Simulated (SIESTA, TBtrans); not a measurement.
# Transport through 1 layer of CaO(001) between Nb(100) leads, first of a series, part 2 of 4

Aim: the trend of the conductance over a series that starts from 1 layer of CaO(001) between Nb(100) leads. The current runs along the third cell vector; the first and last atoms are layers of the leads.

SIESTA 5.4.2 and TBtrans 5.4.2; LDA, numerical atomic orbitals (DZP), PseudoDojo norm-conserving files converted to PSML; Green functions with half-infinite leads (the session's first sound run).

So far. Step 2 (The electrode): SIESTA lists orbital radii in bohr. The longest on the lead's atoms, 7.87 bohr, is 4.17 Å, so two such orbitals overlap up to 8.33 Å; the nearest atoms of layers two apart are 8.63 Å apart. The projectors of the pseudopotentials let the Hamiltonian reach a little farther than the overlap. Step 3 (Self-consistent junction, 0 V, 15 atoms, case layers 1): This run is periodic; the leads' self-energies come in only at the next step.

## Step 4: Transmission at zero bias, 15 atoms, case layers 1

This step: LDA, numerical atomic orbitals (DZP), PseudoDojo norm-conserving files converted to PSML; Hamiltonian of the periodic cell between leads' self-energies (TBtrans 5.4.2).

T(E) comes from the Green function of the saved Hamiltonian with both leads attached, energy by energy.

File TBT.fdf:

```
TS.Voltage 0 eV
TBT.HS DEV.TSHS
%block TBT.k
  16 0 0 0.0
  0 16 0 0.0
  0 0 1 0.0
%endblock TBT.k
%block TBT.Contour.line
  from -1.02 eV to 1.02 eV
  delta 0.04 eV
  method mid-rule
%endblock TBT.Contour.line
TBT.T.Bulk true
TBT.DOS.Gf true
TBT.T.Eig 0
TBT.Elecs.Eta 0.0001 eV
%include DEV.fdf
```

Command:

```console
> OMP_NUM_THREADS=1 mpirun -n 4 tbtrans TBT.fdf > s0.tbt0.out
```

The program printed:

```text
[set-up: chosen lines alone; mixer, timer, moment and ruler lines and repeats of a warning are left out throughout]
                           *  WELCOME TO TBtrans  *
reinit: Reading from file TBT.fdf
reinit: System Label: DEV
tbt: Number of transport k-points = 130
tbt: Electronic temperature (reference)             =  300.0000 K
tbt: No applied bias
tbt:           >> Electrodes <<
tbt: >> Left
tbt:   Chemical shift                               =    0.000000 eV
tbt:   Electronic temperature                       =  300.000000 K
tbt:   Electrode self-energy imaginary Eta          =  0.1000E-03 eV
tbt: >> Right
tbt:   Chemical shift                               =    0.000000 eV
tbt:   Electronic temperature                       =  300.000000 K
tbt:   Electrode self-energy imaginary Eta          =  0.1000E-03 eV
ts:              >> TBtrans contour <<
 Left principal cell is perfect!
 Right principal cell is perfect!
Region (7): [A]-device
  [ 5 -- 11 ]
  [ 1 -- 4 ]
  [ 5 -- 9 ]
  [ 12 -- 15 ]
  [ 8 -- 11 ]
Region (2): [TRI] device region
tbt: [memory] sum of electrode and sparse: 8.289 MB
tbt: Estimated file size of DEV.TBT.nc: 6.888 MB
[...]
Currents (ensure entire Fermi function window):
Left -> Right, V [V] / I [A]:  0.00000     V /  0.00000     A
Left -> Right, V [V] / P [W]:  0.00000     V /  0.00000     W
```

The job ended after 74 s (4 MPI ranks of Arm Neoverse V2, shared host; peak memory 0.22 GiB).

This step gave:

```yaml
transmission_at_the_fermi_level: 0.6934
open_channels_of_the_lead: 2.775
conductance: 0.6966 G₀
conductance_per_area: 4.90e14 S/m²
```

One spin. The transmission by energy, zero at the Fermi level:

```csv
energy (eV),transmission
-1.000,0.214
-0.800,0.270
-0.600,0.297
-0.400,0.446
-0.200,0.617
-0.040,0.713
0.000,0.693
0.200,0.532
0.400,0.398
0.440,0.513
0.600,0.437
0.800,0.412
1.000,0.301
```

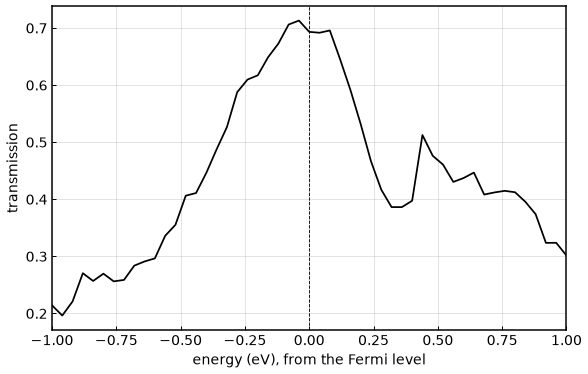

Transmission, plotted against energy.

At the mean Fermi level; k in fractions of b1, b2. Transmission by k, the first 40 of 130 rows:

```csv
k1,k2,weight,t
-0.4375,0,0.007812,0.7169
-0.375,0,0.007812,0.6192
-0.3125,0,0.007812,0.9126
-0.25,0,0.007812,1.445
-0.1875,0,0.007812,0.275
-0.125,0,0.007812,0.447
-0.0625,0,0.007812,0.002276
0,0,0.003906,0.002181
0.5,0,0.003906,1.001
-0.4375,0.0625,0.007812,1.005
-0.375,0.0625,0.007812,0.6359
-0.3125,0.0625,0.007812,1.038
-0.25,0.0625,0.007812,0.9309
-0.1875,0.0625,0.007812,1.097
-0.125,0.0625,0.007812,0.4045
-0.0625,0.0625,0.007812,0.9775
0,0.0625,0.007812,0.002276
0.0625,0.0625,0.007812,0.9775
0.125,0.0625,0.007812,0.4045
0.1875,0.0625,0.007812,1.097
0.25,0.0625,0.007812,0.9309
0.3125,0.0625,0.007812,1.038
0.375,0.0625,0.007812,0.6359
0.4375,0.0625,0.007812,1.005
0.5,0.0625,0.007812,1.178
-0.4375,0.125,0.007812,1.1
-0.375,0.125,0.007812,1.145
-0.3125,0.125,0.007812,1.043
-0.25,0.125,0.007812,0.429
-0.1875,0.125,0.007812,0.3384
-0.125,0.125,0.007812,0.2416
-0.0625,0.125,0.007812,0.4045
0,0.125,0.007812,0.447
0.0625,0.125,0.007812,0.4045
0.125,0.125,0.007812,0.2416
0.1875,0.125,0.007812,0.3384
0.25,0.125,0.007812,0.429
0.3125,0.125,0.007812,1.043
0.375,0.125,0.007812,1.145
0.4375,0.125,0.007812,1.1
```

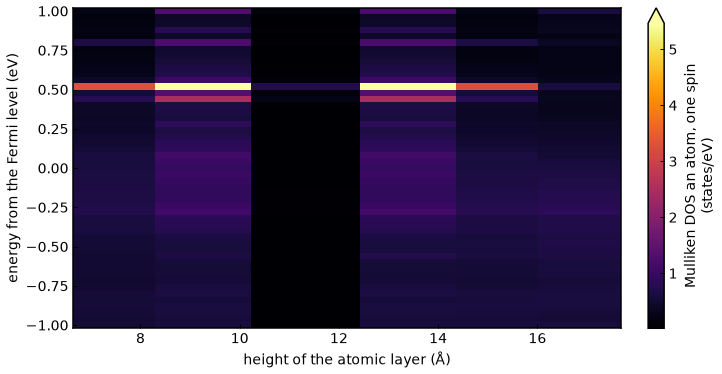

Mulliken DOS an atom, one spin over height of the atomic layer and energy from the Fermi level.

One spin. Open channels of the lead against energy, zero at the Fermi level:

```csv
energy (eV),open channels of the lead
-1.000,1.98
-0.800,1.89
-0.600,1.89
-0.400,2.64
-0.200,3.24
0.000,2.78
0.200,2.21
0.400,1.73
0.600,1.44
0.800,1.37
1.000,1.40
```

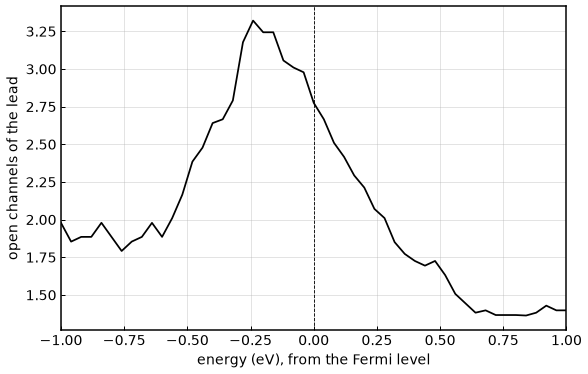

Open channels of the lead against energy.

The density of states, device has structure finer than the step of the table below, so its rows give means over 0.1 eV, whole bins alone (the curve runs from -1 to 1 eV). Peaks (eV: height): 0.44: 7.36, 0.52: 24.4.

One spin; device region. Density of states, device against energy, zero at the Fermi level; means over each step:

```csv
energy (eV),"density of states, device (states/eV)"
-0.9,2.96
-0.8,2.97
-0.7,2.77
-0.6,2.90
-0.5,3.08
-0.4,3.45
-0.3,4.15
-0.2,4.12
-0.1,3.95
0.0,3.87
0.1,3.63
0.2,2.93
0.3,2.62
0.4,3.78
0.5,11.7
0.6,3.58
0.7,1.77
0.8,2.66
0.9,1.79
```

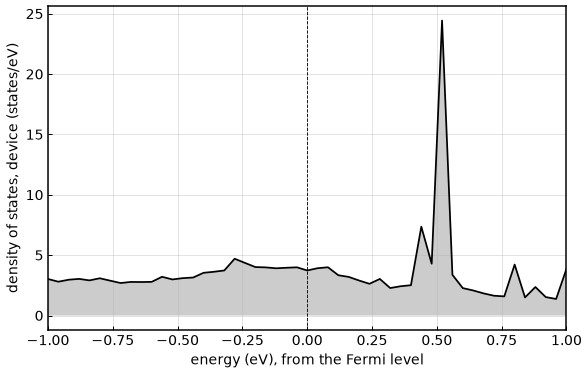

Density of states, device, plotted against energy.

The conductance is 0.697 G0. By hand: With G0 = 2e²/h = 77.48 µS, G = 0.697 × 77.48 µS = 54.0 µS, a resistance of 18.5 kΩ a cell. Per area that is a resistance of 0.00204 Ω µm², or 1.53 fΩ m² once the contact resistance of the lead's 2.793 channels (thermal mean) is taken off.

## Step 5: Self-consistent junction, 0 V, 16 atoms, case layers 2

This step: LDA, numerical atomic orbitals (DZP), PseudoDojo norm-conserving files converted to PSML; periodic run of the junction (SIESTA 5.4.2).

System of this step: 2 layers of CaO(001) between Nb(100) leads. The cell holds 16 atoms: 12 Nb, 2 O and 2 Ca. Its edges and angles: a = 3.320 Å, b = 3.320 Å, c = 25.100 Å, α = 90.0°, β = 90.0°, γ = 90.0°. Regions: left electrode layer, 4 atoms (4 Nb); scattering region, 8 atoms (4 Nb, 2 O and 2 Ca); right electrode layer, 4 atoms (4 Nb). The structure's axis is c.

Changed here: layers 2.

File DEV.fdf:

```
SystemLabel DEV
NumberOfAtoms 16
NumberOfSpecies 3
%block ChemicalSpeciesLabel
  1 41 Nb
  2 8 O
  3 20 Ca
%endblock ChemicalSpeciesLabel
LatticeConstant 1.0 Ang
%block LatticeVectors
  3.320000 0.000000 0.000000
  0.000000 3.320000 0.000000
  0.000000 0.000000 25.100000
%endblock LatticeVectors
AtomicCoordinatesFormat Ang
%block AtomicCoordinatesAndAtomicSpecies
  0.000000 0.000000 0.830000 1
  1.660000 1.660000 2.490000 1
  0.000000 0.000000 4.150000 1
  1.660000 1.660000 5.810000 1
  0.000000 0.000000 7.470000 1
  1.660000 1.660000 9.130000 1
  1.660000 1.660000 11.330000 2
  0.000000 0.000000 11.330000 3
  0.000000 0.000000 13.770000 2
  1.660000 1.660000 13.770000 3
  0.000000 0.000000 15.970000 1
  1.660000 1.660000 17.630000 1
  0.000000 0.000000 19.290000 1
  1.660000 1.660000 20.950000 1
  0.000000 0.000000 22.610000 1
  1.660000 1.660000 24.270000 1
%endblock AtomicCoordinatesAndAtomicSpecies
XC.Functional LDA
XC.Authors PW92
PAO.BasisSize DZP
PAO.EnergyShift 0.01 Ry
PAO.SplitNorm 0.15
Mesh.Cutoff 300 Ry
ElectronicTemperature 300 K
Spin non-polarized
MaxSCFIterations 200
SCF.MustConverge true
SCF.DM.Tolerance 0.0001
SCF.H.Tolerance 0.001 eV
SCF.Mixer.Method Pulay
SCF.Mixer.Weight 0.05
SCF.Mixer.History 10
WriteMullikenPop 1
%block kgrid.MonkhorstPack
  8 0 0 0.0
  0 8 0 0.0
  0 0 2 0.0
%endblock kgrid.MonkhorstPack
%block TS.Elecs
  Left
  Right
%endblock TS.Elecs
%block TS.Elec.Left
  HS ELEC.TSHS
  DM-init bulk
  chemical-potential Left
  semi-inf-direction -A3
  electrode-position 1
  bulk true
  Eta 0.0001 eV
  Out-of-core true
  tbt.Out-of-core false
%endblock TS.Elec.Left
%block TS.Elec.Right
  HS ELEC.TSHS
  DM-init bulk
  chemical-potential Right
  semi-inf-direction +A3
  electrode-position end -1
  bulk true
  Eta 0.0001 eV
  Out-of-core true
  tbt.Out-of-core false
%endblock TS.Elec.Right
%block TS.ChemPots
  Left
  Right
%endblock TS.ChemPots
%block TS.ChemPot.Left
  mu V/2
  contour.eq
    begin
      C-Left
      T-Left
    end
%endblock TS.ChemPot.Left
%block TS.Contour.C-Left
  part circle
  from -80.0 eV + V/2 to -10 kT + V/2
  points 40
  method g-legendre
%endblock TS.Contour.C-Left
%block TS.Contour.T-Left
  part tail
  from prev to inf
  points 10
  method g-fermi
%endblock TS.Contour.T-Left
%block TS.ChemPot.Right
  mu -V/2
  contour.eq
    begin
      C-Right
      T-Right
    end
%endblock TS.ChemPot.Right
%block TS.Contour.C-Right
  part circle
  from -80.0 eV - V/2 to -10 kT - V/2
  points 40
  method g-legendre
%endblock TS.Contour.C-Right
%block TS.Contour.T-Right
  part tail
  from prev to inf
  points 10
  method g-fermi
%endblock TS.Contour.T-Right
TS.Elecs.Neglect.Principal true
TS.Contours.Eq.Pole 2.5 eV
%block TS.Contours.nEq
  neq
%endblock TS.Contours.nEq
%block TS.Contour.nEq.neq
  part line
  from -|V|/2 - 5 kT to |V|/2 + 5 kT
  delta 0.02 eV
  method mid-rule
%endblock TS.Contour.nEq.neq
Diag.ParallelOverK true
SaveElectrostaticPotential true
DM.UseSaveDM true
SolutionMethod diagon
TS.HS.Save true
```

Command:

```console
> OMP_NUM_THREADS=1 mpirun -n 4 siesta DEV.fdf > s1.scf0.out
```

The program printed:

```text
[...]
initatomlists: Number of atoms, orbitals, and projectors:     16   272   278
siesta: k-grid: Number of k-points = 77
Attempting to read DM from file... Failed...
InitMesh: MESH = 36 x 36 x 270 = 349920
[...]
iscf     Eharris(eV)        E_KS(eV)     FreeEng(eV)     dDmax    Ef(eV) dHmax(eV)
[...]
scf:   25   -23352.512929   -23352.512920   -23352.566509  0.000200 -4.203640  0.001027
   scf:   26   -23352.512922   -23352.512921   -23352.566509  0.000079 -4.203680  0.001176
   scf:   27   -23352.512924   -23352.512923   -23352.566509  0.000101 -4.203779  0.000782
   scf:   28   -23352.512923   -23352.512923   -23352.566509  0.000016 -4.203787  0.000468
[...]
SCF Convergence by DM+H criterion
max |DM_out - DM_in|         :     0.0000157870
max |H_out - H_in|      (eV) :     0.0004683571
SCF cycle converged after 28 iterations
siesta:         Total =  -23352.512923
siesta:         Fermi =      -4.203787
Job completed
```

It took 70 s on 4 MPI ranks; peak memory 1.1 GiB.

The potential energy less E_F, planar mean oscillates, so the rows of the table below give means over windows of 1.67 Å about each position, cut where the curve ends. Its maxima inside the range that stand out by 2 % of the span (Å: eV): 1.7: -5.80, 3.3: -5.84, 5.0: -5.92, 6.6: -5.94, 8.3: -6.00, 10.2: -2.64, 12.6: -2.83, 14.9: -2.64, 16.8: -6.00, 18.5: -5.94, 20.1: -5.92, 21.8: -5.84, 23.4: -5.80. Its minima: 0.8: -23.9, 2.5: -23.9, 4.2: -23.9, 5.8: -23.8, 7.4: -23.8, 9.1: -24.2, 11.3: -23.8, 13.8: -23.8, 16.0: -24.2, 17.7: -23.8, 19.3: -23.8, 20.9: -23.9, 22.6: -23.9, 24.3: -23.9.

Electrostatic, planar mean. Potential energy less E_F, planar mean against z; means over each step:

```csv
z (Å),"potential energy less E_F, planar mean (eV)"
0.83,-13.9
2.50,-13.9
4.17,-13.9
5.84,-14.0
7.51,-13.9
9.18,-13.8
10.86,-12.0
12.52,-5.97
14.20,-12.3
15.86,-13.7
17.54,-13.9
19.20,-14.0
20.88,-13.9
22.55,-13.9
24.21,-14.1
```

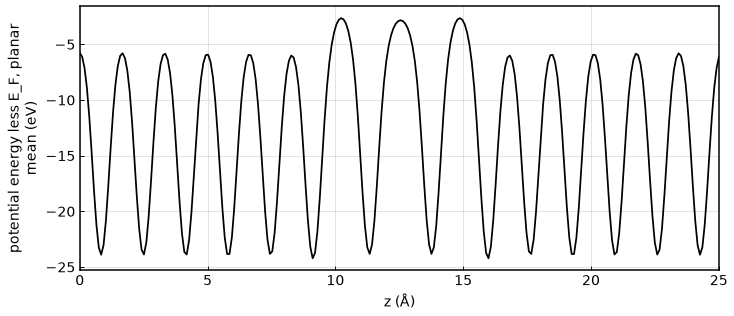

Potential energy less E_F, planar mean against z.

Counted from each run's Fermi level, the end layer's on-site energies lie 0.0056 eV from those of the bulk electrode, a small step on average. The largest force on an atom between the electrode layers is 2.3 eV/Å, so this geometry lies well off its minimum at this level.

## Step 6: Transmission at zero bias, 16 atoms, case layers 2

This step: LDA, numerical atomic orbitals (DZP), PseudoDojo norm-conserving files converted to PSML; Hamiltonian of the periodic cell between leads' self-energies (TBtrans 5.4.2).

TBT.fdf is that of step 4.

Command:

```console
> OMP_NUM_THREADS=1 mpirun -n 4 tbtrans TBT.fdf > s1.tbt0.out
```

The program printed:

```text
[set-up: chosen lines alone; mixer, timer, moment and ruler lines and repeats of a warning are left out throughout]
                           *  WELCOME TO TBtrans  *
reinit: Reading from file TBT.fdf
reinit: System Label: DEV
tbt: Number of transport k-points = 130
tbt: Electronic temperature (reference)             =  300.0000 K
tbt: No applied bias
tbt:           >> Electrodes <<
tbt: >> Left
tbt:   Chemical shift                               =    0.000000 eV
tbt:   Electronic temperature                       =  300.000000 K
[...]
tbt:   Chemical shift                               =    0.000000 eV
tbt:   Electronic temperature                       =  300.000000 K
tbt:   Electrode self-energy imaginary Eta          =  0.1000E-03 eV
ts:              >> TBtrans contour <<
 Left principal cell is perfect!
 Right principal cell is perfect!
Region (8): [A]-device
  [ 5 -- 12 ]
  [ 1 -- 4 ]
  [ 13 -- 16 ]
  [ 8 -- 12 ]
Region (2): [TRI] device region
tbt: [memory] sum of electrode and sparse: 8.096 MB
tbt: Estimated file size of DEV.TBT.nc: 6.964 MB
[...]
Currents (ensure entire Fermi function window):
Left -> Right, V [V] / I [A]:  0.00000     V /  0.00000     A
Left -> Right, V [V] / P [W]:  0.00000     V /  0.00000     W
```

Run time: 74 s. Hardware: 4 MPI ranks; peak memory 0.24 GiB.

One spin. Transmission against energy, zero at the Fermi level:

```csv
energy (eV),transmission
-1.000,0.00893
-0.880,0.00950
-0.760,0.0142
-0.640,0.0182
-0.520,0.0299
-0.400,0.0234
-0.280,0.0390
-0.160,0.0275
-0.040,0.0782
0.000,0.0796
0.040,0.112
0.080,0.167
0.160,0.106
0.200,0.161
0.280,0.135
0.400,0.0340
0.520,0.0598
0.640,0.0184
0.760,0.0203
0.880,0.0435
1.000,0.0688
```

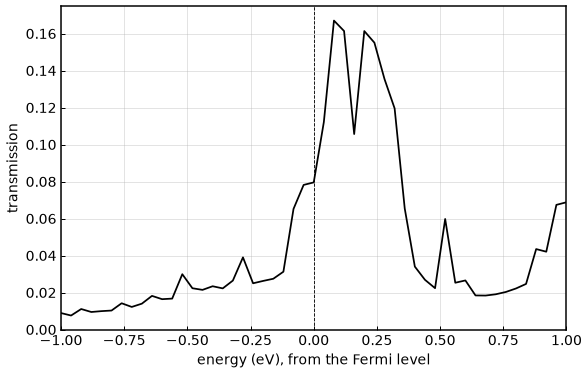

Transmission against energy.

The conductance is 0.0919 G0, 0.13 times that of the case layers 1. That is a thermal mean; T at the Fermi level itself gives 0.0796 G0. Per area that is a resistance of 0.0155 Ω µm².

## Step 7: Self-consistent junction, 0 V, 19 atoms, case layers 3

This step: LDA, numerical atomic orbitals (DZP), PseudoDojo norm-conserving files converted to PSML; periodic run of the junction (SIESTA 5.4.2).

System of this step: 3 layers of CaO(001) between Nb(100) leads. The cell holds 19 atoms: 13 Nb, 3 O and 3 Ca. Cell: a = 3.320 Å, b = 3.320 Å, c = 29.200 Å, α = 90.0°, β = 90.0°, γ = 90.0°. Regions: left electrode layer, 4 atoms (4 Nb); scattering region, 11 atoms (5 Nb, 3 O and 3 Ca); right electrode layer, 4 atoms (4 Nb). The structure's axis is c.

Changed here: layers 3.

Edit DEV.fdf of step 5 so:

```diff
@@ -1,3 +1,3 @@
 SystemLabel DEV
-NumberOfAtoms 16
+NumberOfAtoms 19
 NumberOfSpecies 3
@@ -12,3 +12,3 @@
   0.000000 3.320000 0.000000
-  0.000000 0.000000 25.100000
+  0.000000 0.000000 29.200000
 %endblock LatticeVectors
@@ -26,8 +26,11 @@
   1.660000 1.660000 13.770000 3
-  0.000000 0.000000 15.970000 1
-  1.660000 1.660000 17.630000 1
-  0.000000 0.000000 19.290000 1
-  1.660000 1.660000 20.950000 1
-  0.000000 0.000000 22.610000 1
-  1.660000 1.660000 24.270000 1
+  1.660000 1.660000 16.210000 2
+  0.000000 0.000000 16.210000 3
+  1.660000 1.660000 18.410000 1
+  0.000000 0.000000 20.070000 1
+  1.660000 1.660000 21.730000 1
+  0.000000 0.000000 23.390000 1
+  1.660000 1.660000 25.050000 1
+  0.000000 0.000000 26.710000 1
+  1.660000 1.660000 28.370000 1
 %endblock AtomicCoordinatesAndAtomicSpecies
```

Command:

```console
> OMP_NUM_THREADS=1 mpirun -n 4 siesta DEV.fdf > s2.scf0.out
```

The program printed:

```text
[...]
initatomlists: Number of atoms, orbitals, and projectors:     19   313   327
siesta: k-grid: Number of k-points = 77
Attempting to read DM from file... Failed...
InitMesh: MESH = 36 x 36 x 320 = 414720
[...]
iscf     Eharris(eV)        E_KS(eV)     FreeEng(eV)     dDmax    Ef(eV) dHmax(eV)
[...]
scf:   27   -26551.130847   -26551.130847   -26551.185509  0.000080 -4.162389  0.003433
   scf:   28   -26551.130846   -26551.130847   -26551.185509  0.000097 -4.162462  0.001251
   scf:   29   -26551.130846   -26551.130846   -26551.185510  0.000117 -4.162529  0.001947
   scf:   30   -26551.130846   -26551.130846   -26551.185510  0.000038 -4.162514  0.000935
[...]
SCF Convergence by DM+H criterion
max |DM_out - DM_in|         :     0.0000380959
max |H_out - H_in|      (eV) :     0.0009352927
SCF cycle converged after 30 iterations
siesta:         Total =  -26551.130846
siesta:         Fermi =      -4.162514
Job completed
```

Run time: 98 s. Hardware: 4 MPI ranks; peak memory 1.2 GiB.

The potential energy less E_F, planar mean oscillates, so the rows of the table below give means over windows of 2.5 Å about each position, cut where the curve ends. Its first 14 maxima inside the range that stand out by 2 % of the span (Å: eV): 1.6: -5.82, 3.3: -5.85, 5.0: -5.93, 6.7: -5.91, 8.3: -5.97, 10.2: -2.66, 12.6: -2.89, 15.0: -2.88, 17.3: -2.67, 19.3: -5.97, 20.9: -5.89, 22.6: -6.06, 24.2: -5.87, 25.9: -5.85. Its first 14 minima: 0.8: -23.9, 2.5: -23.9, 4.1: -23.8, 5.8: -24.0, 7.5: -23.9, 9.1: -24.2, 11.3: -23.8, 13.8: -24.1, 16.2: -23.7, 18.4: -24.2, 20.1: -23.9, 21.7: -24.0, 23.4: -23.9, 25.1: -23.8.

Electrostatic, planar mean. Table of potential energy less E_F, planar mean by z; means over each step:

```csv
z (Å),"potential energy less E_F, planar mean (eV)"
0.0,-15.8
2.5,-12.1
5.0,-15.9
7.5,-12.2
10.0,-12.0
12.5,-10.8
15.0,-10.8
17.5,-12.1
20.0,-12.2
22.5,-15.9
25.0,-12.1
27.5,-15.7
```

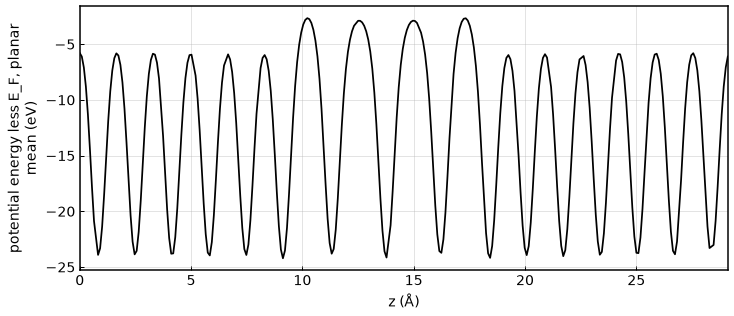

Potential energy less E_F, planar mean against z.

Counted from each run's Fermi level, the end layer's on-site energies lie 0.0098 eV from those of the bulk electrode, a small step on average. The largest force on an atom between the electrode layers is 2.4 eV/Å, so this geometry lies well off its minimum at this level.

## Step 8: Transmission at zero bias, 19 atoms, case layers 3

This step: LDA, numerical atomic orbitals (DZP), PseudoDojo norm-conserving files converted to PSML; Hamiltonian of the periodic cell between leads' self-energies (TBtrans 5.4.2).

TBT.fdf is that of step 6.

Command:

```console
> OMP_NUM_THREADS=1 mpirun -n 4 tbtrans TBT.fdf > s2.tbt0.out
```

The program printed:

```text
[set-up: chosen lines alone; mixer, timer, moment and ruler lines and repeats of a warning are left out throughout]
                           *  WELCOME TO TBtrans  *
reinit: Reading from file TBT.fdf
reinit: System Label: DEV
tbt: Number of transport k-points = 130
tbt: Electronic temperature (reference)             =  300.0000 K
tbt: No applied bias
tbt:           >> Electrodes <<
tbt: >> Left
tbt:   Chemical shift                               =    0.000000 eV
tbt:   Electronic temperature                       =  300.000000 K
[...]
tbt:   Chemical shift                               =    0.000000 eV
tbt:   Electronic temperature                       =  300.000000 K
tbt:   Electrode self-energy imaginary Eta          =  0.1000E-03 eV
ts:              >> TBtrans contour <<
 Left principal cell is perfect!
 Right principal cell is perfect!
Region (11): [A]-device
  [ 5 -- 15 ]
  [ 1 -- 4 ]
  [ 16 -- 19 ]
  [ 12 -- 15 ]
Region (3): [TRI] device region
tbt: [memory] sum of electrode and sparse: 8.873 MB
tbt: Estimated file size of DEV.TBT.nc: 8.001 MB
[...]
Currents (ensure entire Fermi function window):
Left -> Right, V [V] / I [A]:  0.00000     V /  0.00000     A
Left -> Right, V [V] / P [W]:  0.00000     V /  0.00000     W
```

Run time: 77 s. Hardware: 4 MPI ranks; peak memory 0.22 GiB.

One spin. Transmission against energy, zero at the Fermi level:

```csv
energy (eV),transmission
-1.000,4.1e-4
-0.880,4.1e-4
-0.760,7.6e-4
-0.640,0.00184
-0.520,0.00421
-0.400,0.00204
-0.280,0.00170
-0.160,0.00158
-0.040,0.00168
0.000,0.00367
0.040,0.0197
0.160,0.00232
0.280,0.0176
0.400,0.00733
0.480,0.0115
0.520,0.00945
0.600,0.0188
0.640,0.00630
0.760,0.0250
0.800,0.0295
0.880,0.00721
1.000,0.00678
```

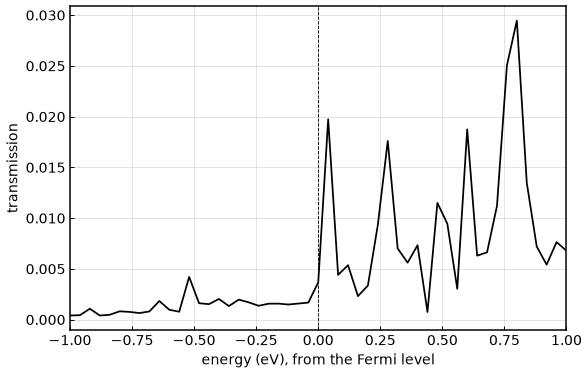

Transmission against energy.

The conductance is 0.00576 G0, 0.0083 times that of the case layers 1. That is a thermal mean; T at the Fermi level itself gives 0.00367 G0, and T(E) is not smooth near it. One point of the energy grid, at +0.04 eV, carries about 66 % of the thermally weighted sum, so the grid doesn't resolve T(E) there and the value is uncertain. Per area that is a resistance of 0.247 Ω µm².

[end of part 2 of 4]

[Logs are printed without paths, hosts, clocks, repeated set-up lines and the standing remarks that a program may print on its own settings, such as how far it seeks lower states.]

[Hosts, paths, dates, database ids (printed as entryN), source tags and the programs' standing remarks are cut or masked in the printed files.]

[The hand estimate by Mott's formula is printed only where it lies within 25 % of the full integral.]
